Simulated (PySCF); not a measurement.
## Electronic structure of C5H9BCl2Si (SMILES ClB(Cl)C1=C[SiH2]CCC1) in real space

Input file:

```
{"job": {"kind": "nmr", "xc": "PBE0", "basis": "pcSseg-1"}, "charge": 0, "multiplicity": 1}
Cl     3.496417    -1.627648     0.325498
B      2.746809    -0.079721     0.185232
Cl     3.790518     1.290923     0.101274
C      1.195291     0.078176     0.142765
C      0.628557     1.296231     0.059846
Si    -1.226598     1.604125     0.046502
C     -1.966264    -0.145233     0.009695
C     -0.950028    -1.117016    -0.584148
C      0.346064    -1.170974     0.223083
H      1.287792     2.153189     0.001912
H     -1.616990     2.331840     1.258911
H     -1.579249     2.369363    -1.155541
H     -2.226097    -0.476342     1.016552
H     -2.886066    -0.179245    -0.574750
H     -0.715867    -0.823928    -1.610136
H     -1.376954    -2.123122    -0.616216
H      0.103858    -1.352847     1.274988
H      0.940050    -2.021454    -0.117126
```

Launched as:

```sh
OMP_NUM_THREADS=1 python probes_run.py task.json out
```

Geometry: GFN2-xTB.

Computed with PBE0/pcSseg-1, SCF density, gas phase, non-relativistic (PySCF 2.14.0).

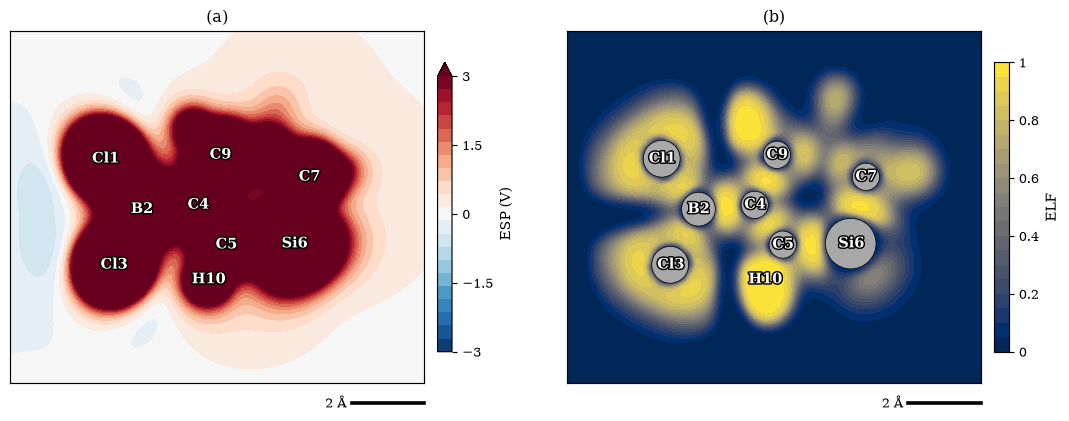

Figure 1. (a) molecular electrostatic potential; (b) electron localisation function on the plane of atoms Cl3, B2 and C4. Grey discs cover the atomic cores in the ELF map.

### Interpret the plot.

Atoms in the plane: Cl, B, C, Si and H. C–C (1.35 Å): the ELF peaks at about 0.90 between the atoms (localised, covalent bonding). C–B (1.56 Å): the ELF peaks at about 1 between the atoms: a shared electron pair. B–Cl (1.72 Å): the ELF peaks at about 0.90 between the atoms; a shared but strongly polarised pair. C–Si (1.88 Å): the ELF peaks at about 0.95 between the atoms: a covalent bond. C–H (1.08 Å): the ELF climbs to about 1 towards the hydrogen, as it does in any bond to H: a covalent bond by its length. The ELF also peaks beside Cl3 and Cl1, away from the bonds: lone-pair regions. In this plane, outside the dense part of the molecule, the potential is most negative (−0.6 V) near Cl3.

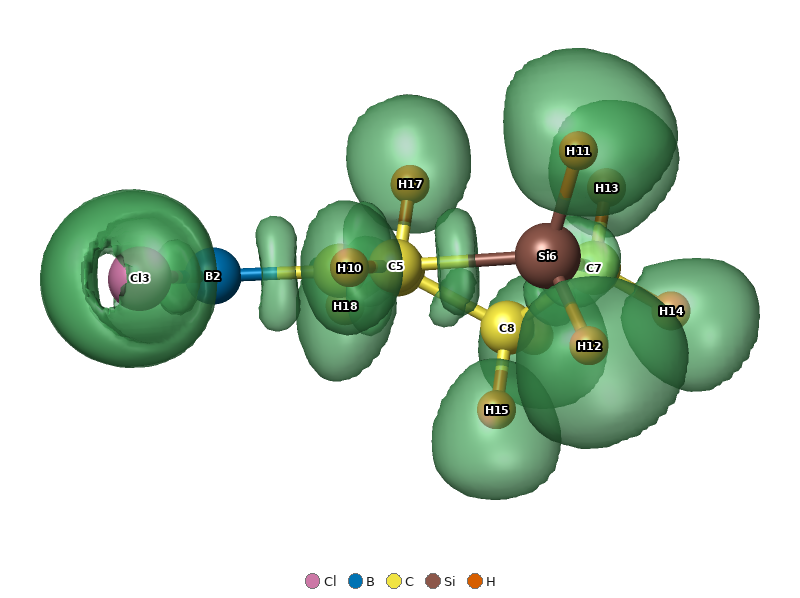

Figure 2. Isosurface of the ELF at 0.85 (green), seen from one side. Only the valence region is drawn (cores and ρ < 0.01 e/Å³ removed).

### Describe the localisation domains.

The surface consists of one region between bonded B–C atoms (shared pairs), two regions between bonded B–Cl atoms (shared pairs), four regions between bonded C–C atoms (shared pairs), two regions between bonded C–Si atoms (shared pairs), nine regions around hydrogen nuclei and two rings or bowls of non-bonding electrons around Cl.

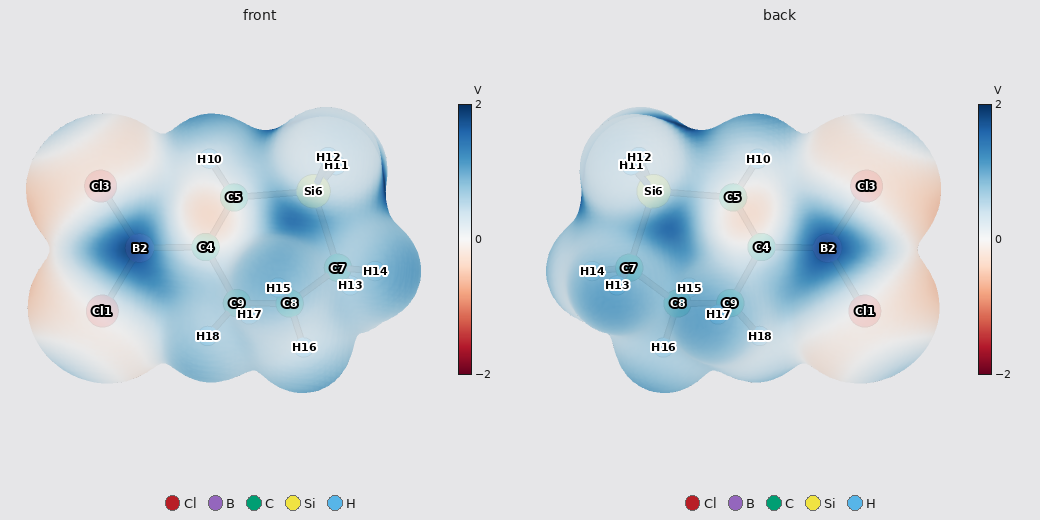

Figure 3. The molecular electrostatic potential painted on the density surface at 0.004 e/bohr³, seen from the front and from behind; the colour scale runs from red (negative) to blue (positive).

### Where is the surface potential most negative and most positive?

The most negative region (about −0.5 V) lies over Cl1 and Cl3, the most positive (about +1.8 V) over B2 and Si6. Cl1 shows a σ-hole: about +0.6 V at the tip opposite its bond, against about 0.0 V on its flanks. Cl3 shows a σ-hole: about +0.5 V at the tip opposite its bond, against about 0.0 V on its flanks.

### How polar is the molecule by this calculation?

Its dipole moment is 2.09 D.

The PBE0/pcSseg-1 NMR shielding run behind this (18 atoms in its input) took 97 s of wall time on one thread of Arm Neoverse N1, with a peak memory of 1.1 GiB. The host was shared with other jobs, which can slow a run.
